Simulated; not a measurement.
# Calculations on C₃H₆FNS

Part 1: Relaxation

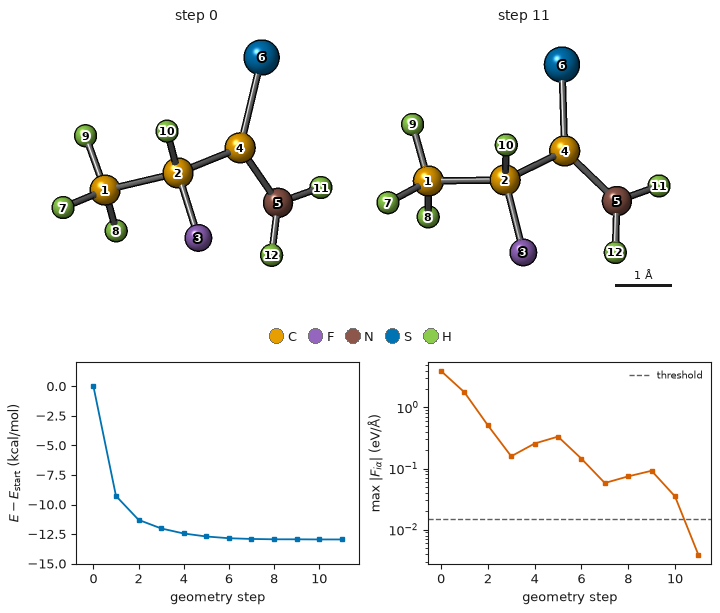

First and last geometry of a relaxation of C3H6FNS, with the history of the run. A ball-and-stick model, seen at a tilt.

The run was meant to prepare an end point of a later path (torsion) calculation, from a guessed geometry; whether the relaxed structure still is that end point isn't judged here.

The calculation used RKS r2SCAN-D4/def2-SVP. Set-up: no spin polarisation; force threshold 0.015 eV/Å; at most 40 steps.

### Read the history and describe the run.

It converged. The atom that moves furthest after the best rigid fit is S6 (0.66 Å). By element the largest moves are S 0.66 Å, H 0.46 Å, F 0.39 Å, N 0.32 Å, C 0.21 Å. Some distances before and after: C4–N5 1.416 → 1.339 Å, C1–H9 1.170 → 1.098 Å, C4–S6 1.702 → 1.653 Å, C2–C4 1.473 → 1.522 Å. Bond angles that change, for instance: N5–C4–S6 117.1° → 125.0°, C2–C4–S6 125.1° → 120.9°, C4–N5–H12 116.0° → 119.9°. Among other motions, groups turn about C2–C4 by about 35°. The energy falls by 13.0 kcal/mol in 11 geometry steps. The largest force component goes from 3.9 to 0.0039 eV/Å. Cost: 47 s on 2 threads of AMD EPYC 7R43 64-Core Processor (Zen 3), on a shared host, peak memory 0.19 GiB.

Part 2: Relaxation

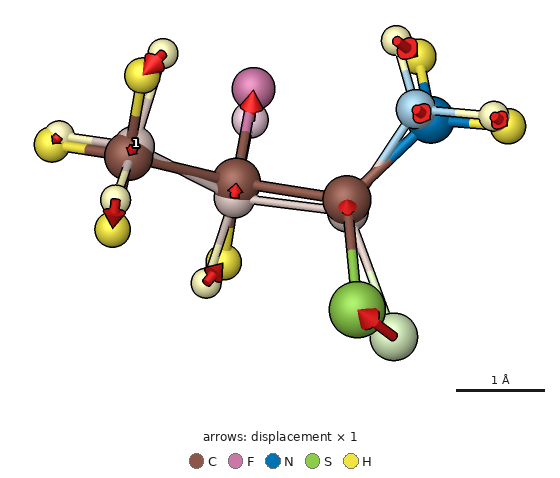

A relaxation of C3H6FNS. The starting structure is drawn faded, the final one solid; red arrows show the displacements, at their true length. The two geometries are superimposed by the best rigid fit.

The picture is a ball-and-stick view, seen face on.

The run was meant to prepare an end point of a later path (torsion) calculation, from a guessed geometry; whether the relaxed structure still is that end point isn't judged here.

The calculation used an electronic-structure code, RKS r2SCAN-D4/def2-SVP. Set-up: no spin polarisation; force threshold 0.015 eV/Å; at most 40 steps.

Question: Atoms of which element are displaced furthest, and by how much?

Answer: Sulfur: up to 0.70 Å, against 0.48 Å for hydrogen.

Question: What happened in the run?

Answer: The atom that moves furthest after the best rigid fit is the S atom (0.70 Å). By element the largest moves are S 0.70 Å, H 0.48 Å, F 0.39 Å, N 0.33 Å, C 0.22 Å. Some distances before and after: C–N 1.416 → 1.339 Å, C–H 1.170 → 1.101 Å, C–S 1.702 → 1.653 Å, C–C 1.473 → 1.523 Å. Among the angles between lasting bonds that change: N–C–S 117.1° → 125.0°, C–C–S 125.1° → 120.9°, C–N–H 116.0° → 119.9°. Among other motions, groups turn about C–C by about 35°. Over 11 accepted moves (12 points after the start) the energy falls by 0.549 eV. Largest force component: 3.1 eV/Å at the start, 0.013 eV/Å at the end. The line search rejected the trial step at point 6 of the run, counted from 0.

Part 3: Path

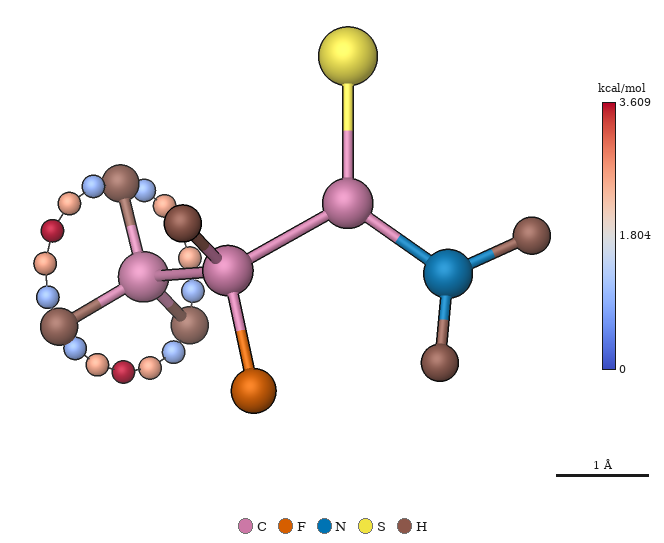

NEB run on C3H6FNS. Images are numbered from 0 (start) to 6 (end). The start is drawn whole; smaller spheres mark the moving atoms (H) in the later images, joined by lines and coloured by the energy of the image relative to the start. The picture is a ball-and-stick view, seen at a tilt.

Method: RKS r2SCAN-D4/def2-SVP. Settings: 5 movable images; climbing image; force threshold 0.05 eV/Å; iteration limit 60; starting path by image-dependent pair potential.

**What moves, how far, and at what cost in energy?**

The motion is a rotation about the C–C bond by about 120°. No bond forms or breaks between the ends. Bond angles that change up to the highest image, for instance: C–C–H 109.9° → 107.8°, C–C–H 109.7° → 111.7°. The barrier is about 3.61 kcal/mol in both directions, with image 3 at the top; the ends have the same energy. The band converged in 5 iterations, with a climbing image at the top.
